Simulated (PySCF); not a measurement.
C$_{4}$H$_{12}$O$_{2}$Si (Si(OMe)2Me2)

```xyz
19

Si   -0.3337   -0.2270    0.1368
O    -0.0428   -0.4334    1.7557
C     0.9124    0.2775    2.4904
H     1.9050    0.2497    2.0079
H     1.0026   -0.1751    3.4901
H     0.6261    1.3374    2.6264
O     1.1508   -0.4071   -0.6081
C     1.4262   -0.1726   -1.9547
H     0.8693   -0.8566   -2.6229
H     2.5004   -0.3347   -2.1366
H     1.1886    0.8641   -2.2606
C    -1.0047    1.4827   -0.2198
H    -1.2385    1.6141   -1.2884
H    -0.2810    2.2634    0.0629
H    -1.9323    1.6572    0.3475
C    -1.5173   -1.5725   -0.3599
H    -2.4662   -1.4824    0.1906
H    -1.0836   -2.5589   -0.1358
H    -1.7441   -1.5322   -1.4368
```

Geometry: PBE0-D3(BJ)/def2-SVP.

Level of theory: PBE0/pcSseg-1, SCF density, gas phase, non-relativistic in PySCF 2.14.0.

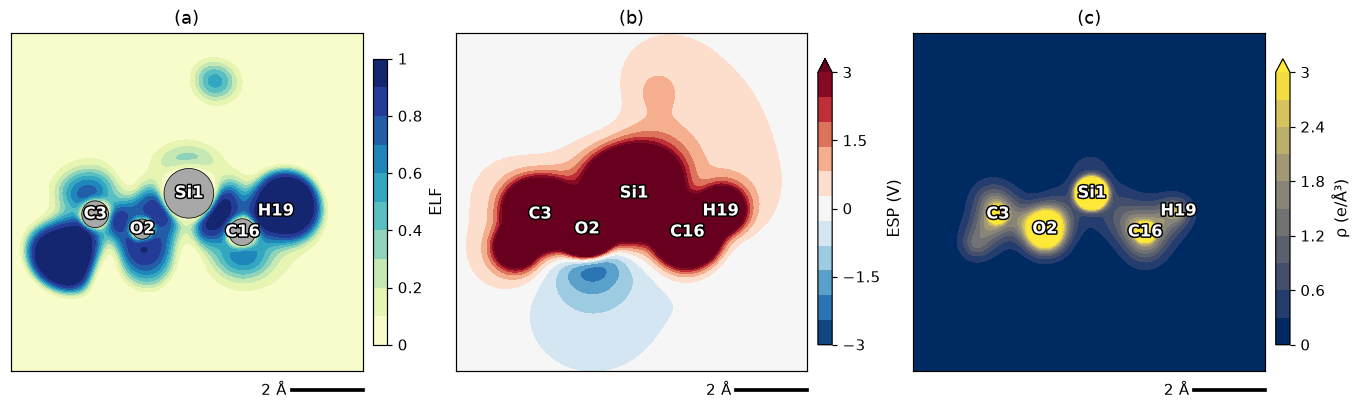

Figure 1. (a) ELF; (b) electrostatic potential; (c) total electron density on the plane of atoms O2, Si1 and C16. Grey discs cover the atomic cores in the ELF map.

Read the bonding off the picture.

Atoms in the plane: Si, O, C and H. C–O (1.40 Å): ρ is about 2.1 e/Å³ halfway, with its minimum of 1.8 e/Å³ about 0.5 Å from C; the ELF peaks at about 0.85 between the atoms (a polar covalent bond). Si–O (1.66 Å): the density is about 1.1 e/Å³ at the midpoint; the ELF peaks at about 0.85 between the atoms (a polar covalent bond). C–Si (1.86 Å): ρ at the midpoint is about 1 e/Å³; the ELF peaks at about 0.95 between the atoms: a covalent bond. C–H (1.10 Å): the density is about 1.9 e/Å³ at the midpoint; the ELF climbs to about 1 towards the hydrogen, as it does in any bond to H; an ordinary covalent bond to hydrogen. The ELF also peaks beside O2, away from the bonds: lone-pair regions. In this plane, outside the dense part of the molecule, the potential is most negative (−2.2 V) near O2.

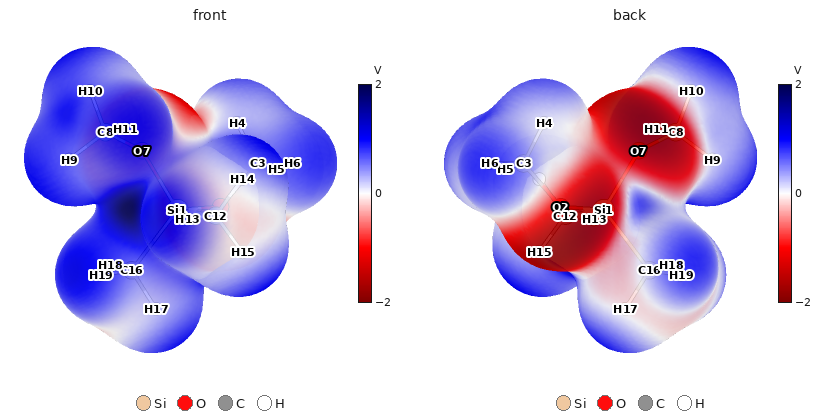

Figure 2. The electrostatic potential painted on the density surface at 0.004 e/bohr³, seen from the front and from behind; red is negative and blue positive.

Which sites attract a positive test charge, and which a negative one?

A positive charge is drawn to the negative regions and a negative charge to the positive ones. The most negative region (about −1.8 V, or −42 kcal/mol for a unit charge) lies over O2 and O7, the most positive (about +1.8 V, or +42 kcal/mol for a unit charge) over Si1.

The PBE0/pcSseg-1 NMR shielding run behind this (19 atoms in its input) took 39 s on one thread of Arm Neoverse V1, with a peak memory of 1 GiB. The host was shared with other jobs, which can slow a run.
